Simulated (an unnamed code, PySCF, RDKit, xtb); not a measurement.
# C3H8MgO: from the formula to a structure, part 2 of 3

Task: start from the formula C3H8MgO, draw up candidate structures, narrow them down in stages, and characterise the one that lies lowest at 298.15 K.

xtb, the unnamed code and PySCF; isolated molecules.

### 6 After refinement

```
label     spin  r2SCAN-D4/def2-SVP (kcal/mol)  PBE0-D3(BJ)/def2-SVP, relaxed (kcal/mol)     time                   note
c457a  singlet                            1.4                                       0.0  2.7 min  same minimum as c200a
c200a  singlet                            1.2                                       0.0  2.3 min                       
c647a  singlet                            7.1                                       0.0  2.2 min  same minimum as c200a
c821a  singlet                            0.0                                       4.6    2 min                       
c461b  singlet                            4.3                                       7.9    2 min                       
c461a  singlet                            3.7                                       8.0     97 s
```

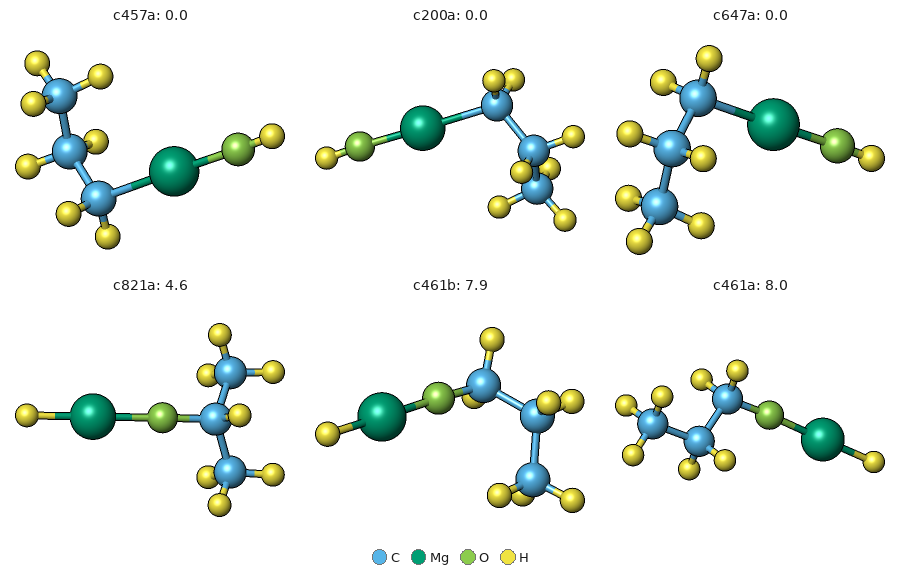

The relaxed structures, with energies at PBE0-D3(BJ)/def2-SVP in kcal/mol.

### 7 Are they minima? Harmonic frequencies

The lowest few in one piece go on as finalists. Harmonic vibrations at PBE0-D3(BJ)/def2-SVP test each finalist and give the zero-point energy and the thermal terms. The first, c200a:

input.yaml reads:

```yaml
crystal:
  periodic: [false, false, false]
  atoms:
    - {symbol: C, position_ang: [-0.816296, -0.782262, 1.539352]}
    - {symbol: C, position_ang: [0.661731, -0.459968, 1.373136]}
    - {symbol: C, position_ang: [1.141911, -0.521993, -0.078010]}
    - {symbol: Mg, position_ang: [-0.034270, 0.608615, -1.405573]}
    - {symbol: O, position_ang: [-1.002899, 1.562495, -2.539446]}
    - {symbol: H, position_ang: [-1.454655, -0.051830, 1.004978]}
    - {symbol: H, position_ang: [-1.548847, 2.091016, -3.110895]}
    - {symbol: H, position_ang: [-1.055311, -1.778832, 1.132676]}
    - {symbol: H, position_ang: [-1.133390, -0.769259, 2.593898]}
    - {symbol: H, position_ang: [1.242210, -1.156741, 2.007980]}
    - {symbol: H, position_ang: [0.857184, 0.543078, 1.793081]}
    - {symbol: H, position_ang: [2.199797, -0.211847, -0.148472]}
    - {symbol: H, position_ang: [1.123959, -1.571835, -0.429134]}
basis:
  gaussian: {orbitals: def2-SVP}
hamiltonian: {xc: {name: PBE0}, dispersion: d3bj}
scf: {lower_state_search: "off"}
phonons: {}
```

The run is started by

```
$ dft run input.yaml --threads 2 --pin off --max-ram 4350MiB --events-out events.jsonl --progress --plain --runs-dir runs
```

The program printed, cut to the lines that bear on the results:

```text
Warning: RAYON_NUM_THREADS=2 ignored (pool sized by the plan → 2); use --threads N
Functional definition: PBE0
  name "PBE0"
[...]
1228 factors; integrals over basis functions are off by at most 4.0e-4 eV
[...]
mean field -10719.06781275 eV, -393.9184764736 hartree, gradient 5.1e-6 eV, S^2 0.000000; 0 other end points of the search recorded, 0 dependent functions left out
[...]
Atom 12 at     1.123959    -1.571835    -0.429134 Å, force    -0.000309    -0.000342    -0.000571 eV/Å
Dipole moment:    -0.006811    -0.001819     0.020924 e Å
Vibrations: 60.92 91.82 126.20 144.47 163.19 202.74 283.76 373.69 470.55 599.07 793.52 820.71 893.53 975.01 992.99 1096.12 1151.80 1209.67 1287.30 1345.12 1396.15 1421.81 1457.39 1469.22 1477.65 3011.45 3017.87 3032.86 3067.12 3093.14 3105.51 3141.19 4098.69 cm⁻¹, zero-point energy 2.843715 eV
Checks for a lower state left out: stability, starts, cluster_reference, orbital_swaps, neighbouring_geometries, increment
```

Run time: 9.1 min. Hardware: 2 threads of Intel Xeon at 2.50GHz (Skylake/Cascade Lake), shared host.

### 8 Thermal terms of the finalists

At 298.15 K and 1 atm, ideal gas, rigid rotor and harmonic oscillator:

```
label           SMILES     spin  point group  lowest mode (cm⁻¹)  zero-point (kcal/mol)  G − E (kcal/mol)
c200a  CC[CH2][Mg][OH]  singlet           C1                  61                   65.6              44.4
c821a    CC(C)[O][MgH]  singlet           Cs                  60                   64.6              44.7
c461b      CCC[O][MgH]  singlet           C1                  50                   65.0              44.6
c461a      CCC[O][MgH]  singlet           Cs                  58                   65.0              45.0
```

Chiral structures get −RT ln 2 for their mirror image.

### 9 Energies at the top level

Each finalist gets a single point at CCSD(T)/def2-SVP + MP2/def2-TZVPP - MP2/def2-SVP.

c200a, CCSD(T)/def2-SVP:

input.yaml: that of step 7 with these lines changed.

```diff
@@ -17,5 +17,6 @@
 basis:
-  gaussian: {orbitals: def2-SVP}
-hamiltonian: {xc: {name: PBE0}, dispersion: d3bj}
-scf: {lower_state_search: "off"}
-phonons: {}
+  gaussian:
+    orbitals: def2-SVP
+correlation:
+  method: ccsd_t
+  frozen_orbitals: {H: 0, Mg: 1, C: 1, O: 1}
```

The run is started by

```
$ dft run input.yaml --threads 2 --pin off --max-ram 4350MiB --events-out events.jsonl --progress --plain --runs-dir runs
```

The program printed, cut to the lines that bear on the results:

```text
Warning: RAYON_NUM_THREADS=2 ignored (pool sized by the plan → 2); use --threads N
Functional definition: HF
  name "HF"
[...]
1137 factors; integrals over basis functions are off by at most 1.3e-3 eV
[...]
mean field -10681.69162031 eV, -392.5449267358 hartree, gradient 1.8e-6 eV, S^2 0.000000; 0 other end points of the search recorded, 0 dependent functions left out
5 core orbitals not correlated: weight in the atoms' cores, before any rotation towards them, 1.000 or more for the frozen orbitals, at most 0.000 for the correlated occupied ones
reference -10681.69162031 eV, -392.5449267358 hartree; 18, 18 occupied and 91, 91 virtual orbitals, 1137 factors
second order -18.22277289 eV of doubles, -0.00000000 eV of singles
cycle   1  -18.97962275 eV  change   -7.6e-1 eV  update   9.6e-2
[...]
cycle   9  -19.55102515 eV  change   -5.9e-6 eV  update   3.3e-5
perturbative correction -0.52323227 eV, -0.0192284311 hartree
Total energy: -10701.76587773 eV, -393.2826420891 hartree
```

Wall time 39 s (2 threads of Intel Xeon at 2.50GHz (Skylake/Cascade Lake), shared host); peak memory 0.69 GiB.

### 10 c200a at MP2/def2-TZVPP

input.yaml: that of step 9 with these lines changed.

```diff
@@ -17,6 +17,3 @@
 basis:
-  gaussian:
-    orbitals: def2-SVP
-correlation:
-  method: ccsd_t
-  frozen_orbitals: {H: 0, Mg: 1, C: 1, O: 1}
+  gaussian: {orbitals: def2-TZVPP}
+correlation: {method: mp2, frozen_orbitals: {H: 0, Mg: 1, C: 1, O: 1}}
```

The run is started by

```
$ dft run input.yaml --threads 2 --pin off --max-ram 4350MiB --events-out events.jsonl --progress --plain --runs-dir runs
```

The program printed, cut to the lines that bear on the results:

```text
Warning: RAYON_NUM_THREADS=2 ignored (pool sized by the plan → 2); use --threads N
[... 2 set-up lines as earlier in the session ...]
[...]
1655 factors; integrals over basis functions are off by at most 1.3e-3 eV
[...]
mean field -10689.67197549 eV, -392.8381993793 hartree, gradient 3.4e-6 eV, S^2 0.000000; 0 other end points of the search recorded, 0 dependent functions left out
5 core orbitals not correlated: weight in the atoms' cores, before any rotation towards them, 1.000 or more for the frozen orbitals, at most 0.000 for the correlated occupied ones
reference -10689.67197549 eV, -392.8381993793 hartree; 18, 18 occupied and 245, 245 virtual orbitals, 1655 factors
second order -26.79089864 eV of doubles, -0.00000000 eV of singles
Total energy: -10716.46287412 eV, -393.8227467446 hartree
```

It took 20 s on 2 threads of Intel Xeon at 2.50GHz (Skylake/Cascade Lake), shared host; peak memory 0.67 GiB.

### 11 c821a at CCSD(T)/def2-SVP

input.yaml reads:

```yaml
crystal:
  periodic: [false, false, false]
  atoms:
    - {symbol: C, position_ang: [-0.926590, 0.428695, -0.757316]}
    - {symbol: C, position_ang: [0.168935, 0.335115, 0.298390]}
    - {symbol: C, position_ang: [-0.417669, 0.210789, 1.699767]}
    - {symbol: Mg, position_ang: [1.998371, -2.163903, -0.306462]}
    - {symbol: O, position_ang: [1.018098, -0.719477, 0.029001]}
    - {symbol: H, position_ang: [-1.584983, 1.295167, -0.587087]}
    - {symbol: H, position_ang: [-1.545517, -0.483816, -0.742255]}
    - {symbol: H, position_ang: [-0.483122, 0.524621, -1.760123]}
    - {symbol: H, position_ang: [0.745080, 1.285474, 0.263370]}
    - {symbol: H, position_ang: [0.388329, 0.151346, 2.446959]}
    - {symbol: H, position_ang: [-1.059019, 1.070054, 1.951891]}
    - {symbol: H, position_ang: [-1.023978, -0.707107, 1.776060]}
    - {symbol: H, position_ang: [2.956783, -3.518578, -0.628791]}
basis:
  gaussian: {orbitals: def2-SVP}
correlation: {method: ccsd_t, frozen_orbitals: {H: 0, Mg: 1, C: 1, O: 1}}
```

The run is started by

```
$ dft run input.yaml --threads 2 --pin off --max-ram 4350MiB --events-out events.jsonl --progress --plain --runs-dir runs
```

The program printed, cut to the lines that bear on the results:

```text
Warning: RAYON_NUM_THREADS=2 ignored (pool sized by the plan → 2); use --threads N
[... 2 set-up lines as earlier in the session ...]
[...]
1133 factors; integrals over basis functions are off by at most 1.3e-3 eV
[...]
mean field -10681.67846461 eV, -392.5444432729 hartree, gradient 1.8e-6 eV, S^2 0.000000; 0 other end points of the search recorded, 0 dependent functions left out
5 core orbitals not correlated: weight in the atoms' cores, before any rotation towards them, 1.000 or more for the frozen orbitals, at most 0.000 for the correlated occupied ones
reference -10681.67846461 eV, -392.5444432729 hartree; 18, 18 occupied and 91, 91 virtual orbitals, 1133 factors
second order -17.98704183 eV of doubles, -0.00000000 eV of singles
cycle   1  -18.78410440 eV  change   -8.0e-1 eV  update   1.1e-1
[...]
cycle   9  -19.41954579 eV  change   -5.7e-6 eV  update   3.0e-5
perturbative correction -0.52513350 eV, -0.0192983003 hartree
Total energy: -10701.62314391 eV, -393.2773967179 hartree
```

Run time: 39 s. Hardware: 2 threads of Intel Xeon at 2.50GHz (Skylake/Cascade Lake), shared host; peak memory 0.69 GiB.

### 12 Free energies and the winner

Energies in kcal/mol from c200a; G adds the thermal terms to the CCSD(T)/def2-SVP + MP2/def2-TZVPP - MP2/def2-SVP energy. The columns left of the relaxed level are at the tight-binding geometries.

```
label           SMILES     spin  GFN2-xTB  HF/STO-3G  r2SCAN-D4/def2-SVP  PBE0-D3(BJ)/def2-SVP  HF/def2-SVP  MP2/def2-SVP  CCSD(T)/def2-SVP + MP2/def2-TZVPP - MP2/def2-SVP     G  share at equilibrium     T1
c200a  CC[CH2][Mg][OH]  singlet       0.0        0.0                 0.0                   0.0          0.0           0.0                                               0.0   0.0               100.0 %  0.011
c821a    CC(C)[O][MgH]  singlet     -24.6      -17.4                -1.2                   4.6          0.3           5.7                                               8.7   9.0               < 0.1 %  0.012
c461b      CCC[O][MgH]  singlet     -21.3      -15.2                 3.1                   7.9          3.4           9.8                                              12.8  12.9               < 0.1 %  0.011
c461a      CCC[O][MgH]  singlet     -20.5      -15.5                 2.5                   8.0          3.2           9.9                                              12.8  13.3               < 0.1 %  0.011
```

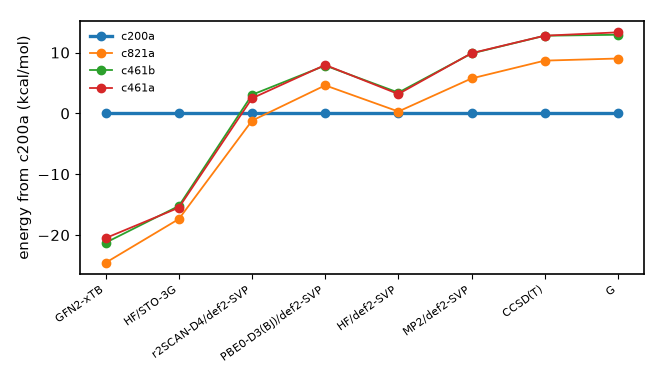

The finalists at each level, measured from c200a.

Lowest found: c200a, `CC[CH2][Mg][OH]`, a singlet of point group C1. Bond lengths: C1–C2 1.522 Å, C2–C3 1.530 Å, C3–Mg4 2.103 Å, Mg4–O5 1.770 Å, C1–H6 1.108 Å, O5–H7 0.951 Å, C1–H8 1.103 Å, C1–H9 1.101 Å, C2–H10 1.107 Å, C2–H11 1.105 Å, C3–H12 1.105 Å, C3–H13 1.107 Å. Some angles: C1–C2–C3 113.6°, C2–C3–Mg4 113.7°, C3–Mg4–O5 179.1°, C1–C2–H10 108.3°, C1–C2–H11 108.8°, C3–C2–H10 110.7°, C3–C2–H11 110.0°, C2–C1–H6 111.6°, C2–C1–H8 111.2°, C2–C1–H9 112.4°.

```xyz
13

C    -0.8163   -0.7823    1.5394
C     0.6617   -0.4600    1.3731
C     1.1419   -0.5220   -0.0780
Mg   -0.0343    0.6086   -1.4056
O    -1.0029    1.5625   -2.5394
H    -1.4547   -0.0518    1.0050
H    -1.5488    2.0910   -3.1109
H    -1.0553   -1.7788    1.1327
H    -1.1334   -0.7693    2.5939
H     1.2422   -1.1567    2.0080
H     0.8572    0.5431    1.7931
H     2.1998   -0.2118   -0.1485
H     1.1240   -1.5718   -0.4291
```

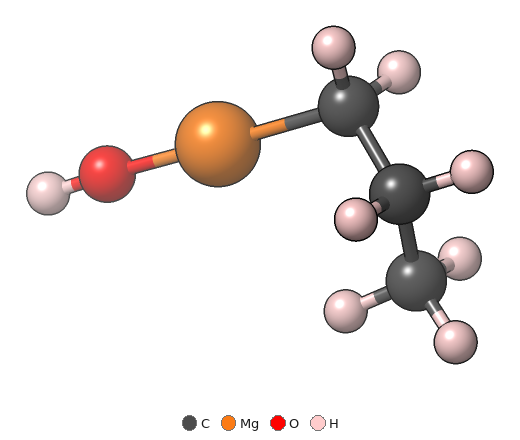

The lowest structure found, seen from a chosen angle (carbon dark grey, magnesium orange, oxygen red, hydrogen pink).

### 13 Density, orbitals and dipole (PBE0/def2-TZVPD)

input.yaml reads:

```yaml
crystal:
  periodic: [false, false, false]
  atoms:
    - {symbol: C, position_ang: [-0.816296, -0.782262, 1.539352]}
    - {symbol: C, position_ang: [0.661731, -0.459968, 1.373136]}
    - {symbol: C, position_ang: [1.141911, -0.521993, -0.078010]}
    - {symbol: Mg, position_ang: [-0.034270, 0.608615, -1.405573]}
    - {symbol: O, position_ang: [-1.002899, 1.562495, -2.539446]}
    - {symbol: H, position_ang: [-1.454655, -0.051830, 1.004978]}
    - {symbol: H, position_ang: [-1.548847, 2.091016, -3.110895]}
    - {symbol: H, position_ang: [-1.055311, -1.778832, 1.132676]}
    - {symbol: H, position_ang: [-1.133390, -0.769259, 2.593898]}
    - {symbol: H, position_ang: [1.242210, -1.156741, 2.007980]}
    - {symbol: H, position_ang: [0.857184, 0.543078, 1.793081]}
    - {symbol: H, position_ang: [2.199797, -0.211847, -0.148472]}
    - {symbol: H, position_ang: [1.123959, -1.571835, -0.429134]}
basis:
  gaussian:
    orbitals: def2-TZVPD
hamiltonian:
  xc: pbe0
output: {forces: true, orbitals: {seedname: orbitals}}
```

The run is started by

```
$ dft run input.yaml --threads 2 --pin off --max-ram 4350MiB --events-out events.jsonl --progress --plain --runs-dir runs
```

The program printed, cut to the lines that bear on the results:

```text
Warning: RAYON_NUM_THREADS=2 ignored (pool sized by the plan → 2); use --threads N
[... 2 set-up lines as earlier in the session ...]
[...]
1422 factors; their error is unknown
[...]
mean field -10726.99063312 eV, -394.2096347517 hartree, gradient 1.4e-5 eV, S^2 0.000000; 0 other end points of the search recorded, 0 dependent functions left out
[...]
reference -10726.99068200 eV, -394.2096365480 hartree; 23, 23 occupied and 235, 235 virtual orbitals, 1422 factors
[...]
Atom 8 at    -1.133390    -0.769259     2.593898 Å, force     0.093176    -0.000384    -0.249459 eV/Å
Atom 9 at     1.242210    -1.156741     2.007980 Å, force    -0.138453     0.146057    -0.147620 eV/Å
Atom 10 at     0.857184     0.543078     1.793081 Å, force    -0.055040    -0.238890    -0.112144 eV/Å
Atom 11 at     2.199797    -0.211847    -0.148472 Å, force    -0.264308    -0.065118     0.022071 eV/Å
Atom 12 at     1.123959    -1.571835    -0.429134 Å, force    -0.009335     0.255570     0.083464 eV/Å
Dipole moment:     0.037819    -0.035339     0.057223 e Å
```

It took 19 s on 2 threads of Intel Xeon at 2.50GHz (Skylake/Cascade Lake), shared host; peak memory 0.75 GiB.

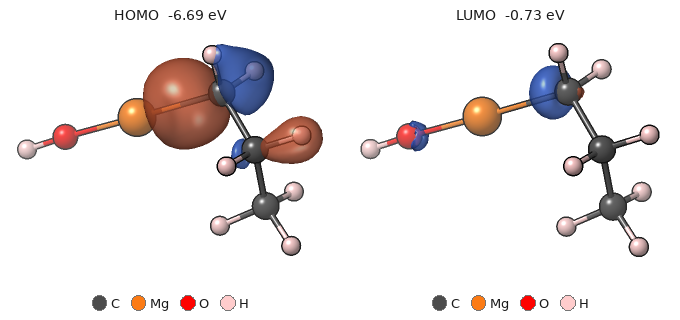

Frontier orbitals of this run, surfaces at ±0.2 Å^-3/2.

[end of part 2 of 3]
